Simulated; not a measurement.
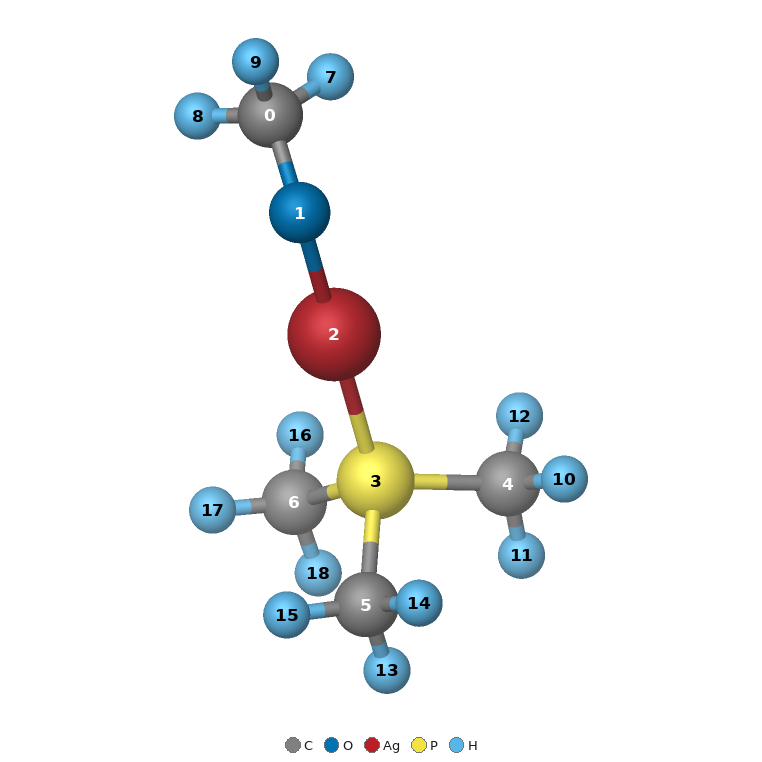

The structure as it stands in the input. Atoms are numbered from 0, in the order of the input.

Input file:

```yaml
crystal:
  periodic: [false, false, false]
  atoms:
    - {symbol: C, position_ang: [3.928041, -0.723965, 1.545115]}
    - {symbol: O, position_ang: [2.800175, -1.464897, 1.243120]}
    - {symbol: Ag, position_ang: [1.115396, -0.695527, 0.510942]}
    - {symbol: P, position_ang: [-0.876850, 0.064735, -0.333485]}
    - {symbol: C, position_ang: [-0.909282, 0.359403, -2.128714]}
    - {symbol: C, position_ang: [-2.305139, -1.032299, -0.073741]}
    - {symbol: C, position_ang: [-1.447759, 1.650829, 0.350753]}
    - {symbol: H, position_ang: [4.363877, -0.201182, 0.674334]}
    - {symbol: H, position_ang: [3.760603, 0.046750, 2.319390]}
    - {symbol: H, position_ang: [4.718877, -1.386090, 1.934906]}
    - {symbol: H, position_ang: [-0.676879, -0.568847, -2.652781]}
    - {symbol: H, position_ang: [-1.887362, 0.723374, -2.453445]}
    - {symbol: H, position_ang: [-0.145872, 1.094017, -2.389160]}
    - {symbol: H, position_ang: [-3.216284, -0.603110, -0.498091]}
    - {symbol: H, position_ang: [-2.110441, -1.998921, -0.540725]}
    - {symbol: H, position_ang: [-2.447063, -1.196135, 0.995477]}
    - {symbol: H, position_ang: [-0.698036, 2.419835, 0.158796]}
    - {symbol: H, position_ang: [-1.567110, 1.557693, 1.431161]}
    - {symbol: H, position_ang: [-2.398901, 1.954328, -0.093870]}
basis:
  gaussian: {orbitals: def2-SVP}
hamiltonian: {xc: {name: revPBE}, dispersion: d3bjatm}
md: {timestep: 1 fs, n_steps: 50, ensemble: nvt_langevin, temperature: 700, initial_velocities: maxwell_boltzmann, friction: 0.01, seed: 404}
```

It was started with:

```sh
dft run in.yaml --threads 4 --pin off --events-out ev --progress --plain --max-ram 66560MiB --backend cuda --devices 0, --max-vram 37GiB
```

Output (its end):

```
mean field -19667.91809169 eV, -722.7826584759 hartree, gradient 1.4e-5 eV, S^2 0.000000; 0 other end points of the search recorded, 0 dependent functions left out
the calculation of the forces begins
reference -19667.91817023 eV, -722.7826613622 hartree; 39, 39 occupied and 140, 140 virtual orbitals, 1960 factors
1960 factors; their error is unknown
mean field -19667.91809169 eV, -722.7826584759 hartree, gradient 1.4e-5 eV, S^2 0.000000; 1 other end points of the search recorded, 0 dependent functions left out
the calculation of the forces begins
reference -19667.91817023 eV, -722.7826613622 hartree; 39, 39 occupied and 140, 140 virtual orbitals, 1960 factors
md step    50: t =    50.00 fs  T =   586.0 K  F+E_penalty+E_count = -19669.07503456 eV  E_kin = 1.439226 eV  (34 SCF iters, 3 dispersion substeps)
Total energy: -19669.07511310 eV, -722.8251782284 hartree
Atom 0 at     3.714105    -0.639289     1.781769 Å, force    -0.529540     0.549608    -2.158047 eV/Å
Atom 1 at     2.694137    -1.571344     1.720587 Å, force    -1.140703    -0.245949    -0.454557 eV/Å
Atom 2 at     1.080270    -0.714391     0.618266 Å, force    -0.355804    -0.558044     0.021203 eV/Å
Atom 3 at    -1.056358     0.074102    -0.461034 Å, force     1.072659    -0.805010    -0.739014 eV/Å
Atom 4 at    -0.951030     0.483153    -2.314191 Å, force    -0.145224     1.561474     1.305031 eV/Å
Atom 5 at    -2.549073    -1.034289    -0.267648 Å, force    -0.567969     0.160041    -0.330751 eV/Å
Atom 6 at    -1.660142     1.575445     0.416025 Å, force    -0.802986    -0.923681     0.923493 eV/Å
Atom 7 at     4.426077    -0.647342     0.907793 Å, force     0.091889    -0.293128    -0.256813 eV/Å
Atom 8 at     3.285962     0.376869     1.682414 Å, force     0.431805     0.756616     0.708747 eV/Å
Atom 9 at     4.381418    -0.749289     2.611578 Å, force     0.651054    -0.057827     1.682703 eV/Å
Atom 10 at    -0.167890    -0.231673    -2.614317 Å, force    -0.369697    -0.257827    -0.841541 eV/Å
Atom 11 at    -1.989185     0.553640    -2.918407 Å, force     2.311136    -0.066270     1.147335 eV/Å
Atom 12 at    -0.338835     1.470369    -2.130003 Å, force    -1.208114    -1.047801    -1.126880 eV/Å
Atom 13 at    -3.396985    -0.624109    -0.938132 Å, force     0.830199    -0.365751     0.921980 eV/Å
Atom 14 at    -2.422006    -2.142415    -0.528593 Å, force     0.168279     1.165325     0.516071 eV/Å
Atom 15 at    -2.754761    -0.822994     0.825315 Å, force    -0.382276    -0.851967    -0.687486 eV/Å
Atom 16 at    -1.041804     1.833356     1.307525 Å, force    -0.272707    -0.543311    -0.010488 eV/Å
Atom 17 at    -2.681096     1.162662     0.674052 Å, force     0.467646     1.195608     0.413377 eV/Å
Atom 18 at    -1.729573     2.511611    -0.112551 Å, force    -0.249648     0.627894    -1.034362 eV/Å
Dipole moment:    -1.474995     0.781471    -0.815100 e Å
```

The run converged.

Timing: the calculation behind this (19 atoms in its input) took 59 s on one NVIDIA H100 GPU, with 4 threads of AMD EPYC 7R13. The host and GPU were shared with other jobs. The program was a development build.
